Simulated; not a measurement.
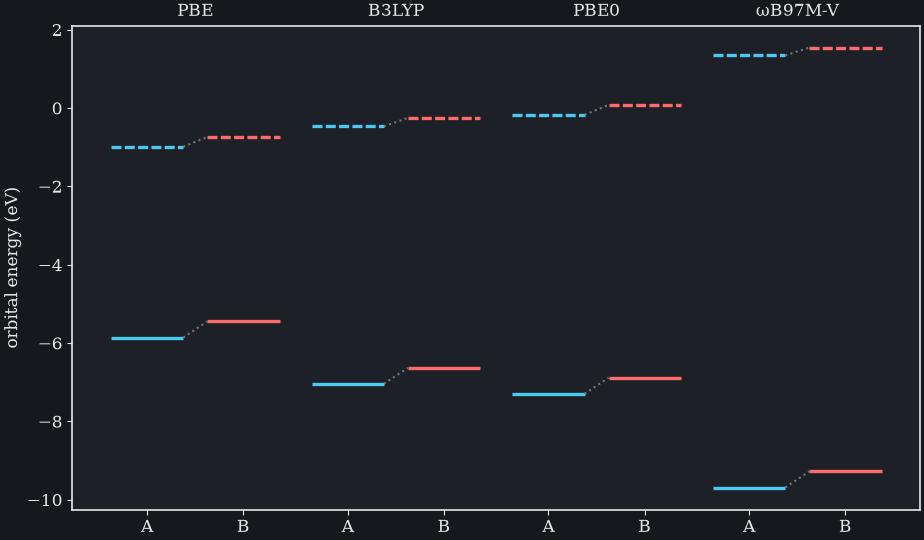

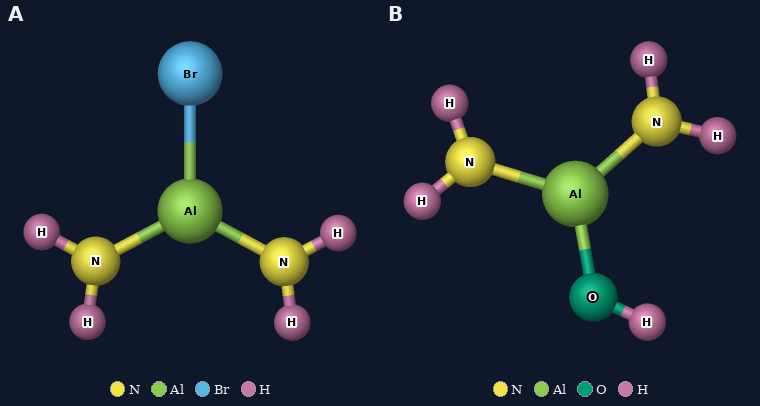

One change: A, AlN₂H₄Br (SMILES [NH2][Al]([NH2])[Br]), becomes B, AlN₂H₅O (SMILES [NH2][Al]([NH2])[OH]). Br on Al is replaced by OH. HOMO (solid) and LUMO (dashed) computed in def2-TZVPP at PBE0-D4/def2-TZVP geometries, both minima by their frequencies, gas phase. Empty levels above zero depend strongly on the basis.

Q: What does the change do to HOMO and LUMO?

A: PBE: the HOMO rises by 0.41 eV, the LUMO rises by 0.25 eV, and the separation goes from 4.87 to 4.71 eV. B3LYP: the HOMO rises by 0.41 eV, the LUMO rises by 0.22 eV, and the separation goes from 6.57 to 6.38 eV. PBE0: the HOMO rises by 0.41 eV, the LUMO rises by 0.25 eV, and the separation goes from 7.12 to 6.97 eV. ωB97M-V: the HOMO rises by 0.41 eV, the LUMO rises by 0.20 eV, and the separation goes from 11.03 to 10.82 eV.

Q: Do the functionals agree on the effect?

A: They agree on the direction for both levels; the HOMO shift lies between 0.41 and 0.41 eV and the LUMO shift between 0.20 and 0.25 eV, while the separations themselves differ by up to 6.2 eV between functionals.
